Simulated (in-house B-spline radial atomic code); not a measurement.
**Pm⁴⁺: excited configurations**

Aim: the energies of several excited configurations of Pm⁴⁺ above a reference configuration, each from its own self-consistent run.

Program: in-house B-spline radial atomic code version 1. Level of theory: non-relativistic Hartree-Fock, average of configuration, point nucleus, basis-set limit. These are calculated values, not measurements, unless marked.

## Step 1: What is computed

| Property | Result |
| --- | --- |
| element | promethium (Z = 61) |
| charge | +4 |
| electrons | 57 |
| configuration | [Xe] 4f3 |
| Hamiltonian | non-relativistic |
| nucleus | point |

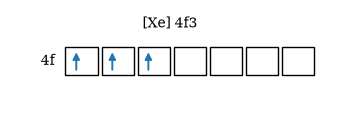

Outer shells as boxes.

The boxes draw the filling by Hund's rule, which heavy ions in jj coupling don't follow; these runs average over all states of the configuration.

Input settings:

```ini
Z = 61
electrons = 57.0
configuration = [Xe] 4f3
hamiltonian = nr
method = hf
spin_polarised = False
```

This reference run was done before. Its total energy is -9651.968098 hartree, and its levels are (the highest eight at most):

```csv
orbital,occupation,energy (eV),<r> (bohr)
3p,6,-1435.41,0.2650
3d,10,-1137.20,0.2366
4s,2,-377.55,0.6205
4p,6,-312.94,0.6371
4d,10,-197.18,0.6793
5s,2,-90.653,1.454
5p,6,-69.223,1.587
4f,3,-67.269,0.8218
```

## Step 2: [Kr] 4d10 4f2 5s2 5p5 5d1 7g1

Input settings:

```ini
Z = 61
electrons = 57.0
configuration = [Kr] 4d10 4f2 5s2 5p5 5d1 7g1
hamiltonian = nr
method = hf
spin_polarised = False
```

Results of the run (chosen fields of its result record, rounded):

```text
{
  "status": "converged",
  "iterations": 10,
  "energy [hartree]": {"total": -9648.863228, "kinetic": 9648.86317595, "nuclear": -22728.4971441, "coulomb": 3644.21859137, "exact_exchange": -213.4478512},
  "orbitals [hartree, bohr; first row names the columns]": [
    ["name", "occ", "eps", "<r>"],
    ["1s", 2.0, -1583.6393, 0.024879],
    ["2s", 2.0, -255.80561, 0.10613],
    ["2p", 6.0, -242.3637, 0.090243],
    ["3s", 2.0, -59.649161, 0.27479],
    ["3p", 6.0, -53.689373, 0.26496],
    ["3d", 10.0, -42.72458, 0.23653],
    ["4s", 2.0, -14.739135, 0.6178],
    ["4p", 6.0, -12.352099, 0.63437],
    ["4d", 10.0, -8.0735798, 0.67213],
    ["4f", 2.0, -3.2934282, 0.78087],
    ["5s", 2.0, -3.8686913, 1.4045],
    ["5p", 5.0, -3.0887407, 1.517],
    ["5d", 1.0, -1.9876244, 1.8605],
    ["7g", 1.0, -0.25790764, 12.476]
  ],
  "sum_r [bohr^k]": {"-1": 372.5983, "1": 43.36338, "2": 209.5015},
  "energy_minus_base [hartree]": 3.10487035
}
```

Wall time 0.19 s (1 thread, shared host).

energy_minus_base is the energy less that of the reference run.

## Step 3: [Kr] 4d8 4f3 5s2 5p6 6d1 7f1

Input settings:

```ini
Z = 61
electrons = 57.0
configuration = [Kr] 4d8 4f3 5s2 5p6 6d1 7f1
hamiltonian = nr
method = hf
spin_polarised = False
```

Results of the run:

```text
{
  "status": "converged",
  "iterations": 10,
  "energy [hartree]": {"total": -9638.38005967, "kinetic": 9638.38014941, "nuclear": -22670.8373429, "coulomb": 3604.73570624, "exact_exchange": -210.658572464},
  "orbitals [hartree, bohr; first row names the columns]": [
    ["name", "occ", "eps", "<r>"],
    ["1s", 2.0, -1584.6101, 0.024879],
    ["2s", 2.0, -256.75548, 0.10611],
    ["2p", 6.0, -243.32437, 0.090223],
    ["3s", 2.0, -60.431764, 0.27455],
    ["3p", 6.0, -54.48194, 0.26466],
    ["3d", 10.0, -43.530704, 0.23659],
    ["4s", 2.0, -15.300147, 0.61419],
    ["4p", 6.0, -12.879495, 0.6291],
    ["4d", 8.0, -8.6817043, 0.66357],
    ["4f", 3.0, -3.8044534, 0.74917],
    ["5s", 2.0, -4.2078974, 1.3675],
    ["5p", 6.0, -3.3456606, 1.4688],
    ["6d", 1.0, -0.95957278, 3.8344],
    ["7f", 1.0, -0.36968304, 9.0006]
  ],
  "sum_r [bohr^k]": {"-1": 371.6531, "1": 42.24842, "2": 137.4851},
  "energy_minus_base [hartree]": 13.5880387
}
```

Wall time 0.17 s (1 thread, shared host).

## Step 4: Run with [Kr] 4d9 4f3 5s2 5p5 6d1 6f1

Input settings:

```ini
Z = 61
electrons = 57.0
configuration = [Kr] 4d9 4f3 5s2 5p5 6d1 6f1
hamiltonian = nr
method = hf
spin_polarised = False
```

Results of the run:

```text
{
  "status": "converged",
  "iterations": 10,
  "energy [hartree]": {"total": -9643.39795465, "kinetic": 9643.39802853, "nuclear": -22705.4193289, "coulomb": 3630.38493928, "exact_exchange": -211.761593505},
  "orbitals [hartree, bohr; first row names the columns]": [
    ["name", "occ", "eps", "<r>"],
    ["1s", 2.0, -1584.0249, 0.024879],
    ["2s", 2.0, -256.15446, 0.10611],
    ["2p", 6.0, -242.72237, 0.090229],
    ["3s", 2.0, -59.884841, 0.27467],
    ["3p", 6.0, -53.931262, 0.26482],
    ["3d", 10.0, -42.978729, 0.23671],
    ["4s", 2.0, -14.899186, 0.61722],
    ["4p", 6.0, -12.499549, 0.63374],
    ["4d", 9.0, -8.2755346, 0.6703],
    ["4f", 3.0, -3.4449638, 0.77306],
    ["5s", 2.0, -3.9822861, 1.3904],
    ["5p", 5.0, -3.1857956, 1.4962],
    ["6d", 1.0, -0.89643074, 3.9399],
    ["6f", 1.0, -0.5367989, 5.8319]
  ],
  "sum_r [bohr^k]": {"-1": 372.22, "1": 38.73097, "2": 84.39174},
  "energy_minus_base [hartree]": 8.57014369
}
```

Wall time 0.17 s (1 thread, shared host).

## Step 5: Configuration [Kr] 4d8 4f3 5s2 5p6 7p1 7f1

Input settings:

```ini
Z = 61
electrons = 57.0
configuration = [Kr] 4d8 4f3 5s2 5p6 7p1 7f1
hamiltonian = nr
method = hf
spin_polarised = False
```

Results of the run:

```text
{
  "status": "converged",
  "iterations": 10,
  "energy [hartree]": {"total": -9638.15681867, "kinetic": 9638.15687083, "nuclear": -22666.3723118, "coulomb": 3600.70084499, "exact_exchange": -210.642222719},
  "orbitals [hartree, bohr; first row names the columns]": [
    ["name", "occ", "eps", "<r>"],
    ["1s", 2.0, -1584.6843, 0.024879],
    ["2s", 2.0, -256.83127, 0.10611],
    ["2p", 6.0, -243.40009, 0.090223],
    ["3s", 2.0, -60.506459, 0.27455],
    ["3p", 6.0, -54.556806, 0.26466],
    ["3d", 10.0, -43.605417, 0.23659],
    ["4s", 2.0, -15.373208, 0.61416],
    ["4p", 6.0, -12.952528, 0.62905],
    ["4d", 8.0, -8.7538333, 0.66357],
    ["4f", 3.0, -3.8766389, 0.74875],
    ["5s", 2.0, -4.275698, 1.3663],
    ["5p", 6.0, -3.4121002, 1.4674],
    ["7p", 1.0, -0.73441465, 5.2802],
    ["7f", 1.0, -0.37804152, 8.8189]
  ],
  "sum_r [bohr^k]": {"-1": 371.5799, "1": 43.49984, "2": 148.1534},
  "energy_minus_base [hartree]": 13.8112797
}
```

Wall time 0.17 s (1 thread, shared host).

## Step 6: Configuration [Kr] 4d10 4f3 5s2 5p4 6s1 6f1

Input settings:

```ini
Z = 61
electrons = 57.0
configuration = [Kr] 4d10 4f3 5s2 5p4 6s1 6f1
hamiltonian = nr
method = hf
spin_polarised = False
```

Results of the run:

```text
{
  "status": "converged",
  "iterations": 11,
  "energy [hartree]": {"total": -9648.53292756, "kinetic": 9648.53291638, "nuclear": -22740.6711563, "coulomb": 3656.77224362, "exact_exchange": -213.166931257},
  "orbitals [hartree, bohr; first row names the columns]": [
    ["name", "occ", "eps", "<r>"],
    ["1s", 2.0, -1583.4354, 0.024879],
    ["2s", 2.0, -255.55475, 0.10612],
    ["2p", 6.0, -242.12042, 0.090235],
    ["3s", 2.0, -59.338187, 0.27477],
    ["3p", 6.0, -53.379744, 0.26496],
    ["3d", 10.0, -42.425562, 0.23653],
    ["4s", 2.0, -14.491602, 0.62011],
    ["4p", 6.0, -12.110485, 0.6376],
    ["4d", 10.0, -7.8601827, 0.6776],
    ["4f", 3.0, -3.0803665, 0.80237],
    ["5s", 2.0, -3.7565814, 1.4138],
    ["5p", 4.0, -3.0189211, 1.5302],
    ["6s", 1.0, -1.4204245, 2.9317],
    ["6f", 1.0, -0.51597891, 6.1125]
  ],
  "sum_r [bohr^k]": {"-1": 372.7979, "1": 37.54968, "2": 79.35381},
  "energy_minus_base [hartree]": 3.43517078
}
```

It took 0.17 s on 1 thread, shared host.

## Step 7: Energies above the reference

| net move | configuration | energy above the reference (eV) | largest <r> (bohr) |
| --- | --- | --- | --- |
| 4f, 5p → 5d, 7g | [Kr] 4d10 4f2 5s2 5p5 5d1 7g1 | 84.488 | 12.5 |
| 2×5p → 6f, 6s | [Kr] 4d10 4f3 5s2 5p4 6s1 6f1 | 93.476 | 6.11 |
| 4d, 5p → 6d, 6f | [Kr] 4d9 4f3 5s2 5p5 6d1 6f1 | 233.21 | 5.83 |
| 2×4d → 6d, 7f | [Kr] 4d8 4f3 5s2 5p6 6d1 7f1 | 369.75 | 9.00 |
| 2×4d → 7f, 7p | [Kr] 4d8 4f3 5s2 5p6 7p1 7f1 | 375.82 | 8.82 |

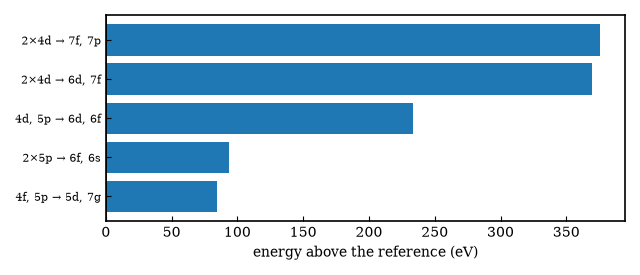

The configurations in order of energy, labelled by the net move of electrons.

The lowest of them is 4f, 5p → 5d, 7g at 84.488 eV and the highest 2×4d → 7f, 7p at 375.82 eV. Koopmans' estimate of the ionisation threshold is 67.269 eV; 5 configurations exceed it by over 2 % and could autoionise. Two partly filled shells share a symmetry and can mix in the average, which may lower the energy, for: 2×5p → 6f, 6s; 4d, 5p → 6d, 6f; 2×4d → 6d, 7f; 2×4d → 7f, 7p. These are averages over configurations, without correlation, not spectroscopic levels.
